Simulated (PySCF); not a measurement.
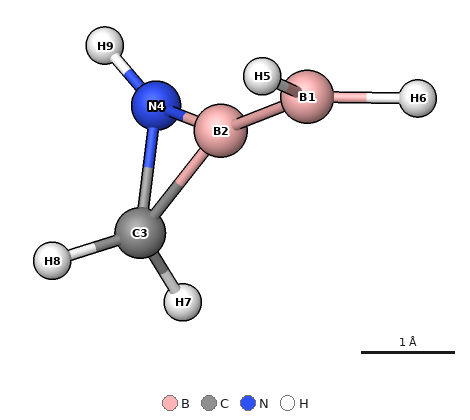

*The structure as given in the input (ball-and-stick view, seen at a tilt; atoms are numbered from 1 in the order of the input).*

Bond lengths as drawn: B–B 1.63 Å, B–C 1.59 Å, B–H 1.20 Å, B–N 1.36 Å, C–H 1.09 Å, C–N 1.44 Å and H–N 1.00 Å.

## Run report: CH5B2N (charge +1), single-point calculation

The run: single-point calculation of CH5B2N, charge +1, multiplicity 2. Method and program: CCSD(T)/6-31G*, UHF (PySCF 2.14.0).

The geometry is that of the parent species in another charge or spin state. The geometry comes from this level: PBE0-D4/def2-TZVP.

**What the program printed**
```
WARN: HOMO -0.243086939256119 >= LUMO -0.243086939256119

converged SCF energy = -144.211221662463  <S^2> = 0.76976641  2S+1 = 2.0196697
E(UCCSD) = -144.6604602268286  E_corr = -0.4492385643654673
UCCSD(T) correction = -0.0146000611276355
E = -144.6750602880 Eh
```

The run was set up as follows.

**Input (run.py)**
```python
from pyscf import gto, scf, cc

mol = gto.M(
    atom='''
B     -1.374776     2.509178    -1.879144
B     -0.314450     0.373032     0.077479
C      1.087159    -2.264837     0.400244
N      0.269475    -0.581280     2.382189
H      0.034015     3.965023    -2.889391
H     -3.550984     2.602153    -2.491037
H      0.074455    -4.045904     0.225255
H      3.100474    -2.379921    -0.019086
H      0.841684    -0.265129     4.161555
''',
    charge=1,
    spin=1,
    unit='bohr',
    max_memory=1860,
    verbose=3,
    basis='6-31g*',
)

mf = scf.UHF(mol)
mf.conv_tol = 1e-12
mf.kernel()

mycc = cc.CCSD(mf, frozen=4)
mycc.kernel()
e_t = mycc.ccsd_t()
etot = mycc.e_tot + e_t
print('E = %.10f Eh' % etot)
```

Launch command:
```bash
OMP_NUM_THREADS=1 python run.py
```

**Results in brief**

```json
{"quantity": "outcome", "value": "converged"}
{"quantity": "total energy", "value": "−144.675060 hartree"}
{"quantity": "SCF energy", "value": "−144.211222 hartree"}
{"quantity": "correlation energy", "value": "−0.463839 hartree"}
{"quantity": "(T) correction", "value": "−0.014600 hartree"}
{"quantity": "basis functions", "value": "66"}
{"quantity": "T1 diagnostic", "value": "0.076"}
{"quantity": "⟨S²⟩", "value": "0.770"}
{"quantity": "hardware", "value": "1 thread of AMD EPYC (Zen 4), 16 GiB of memory available, shared host"}
{"quantity": "wall time", "value": "23 s"}
{"quantity": "peak memory", "value": "0.71 GiB"}
```

**Remarks**

The record of the run, not the program, notes: dipole of an ion depends on the origin; large T1 diagnostic.
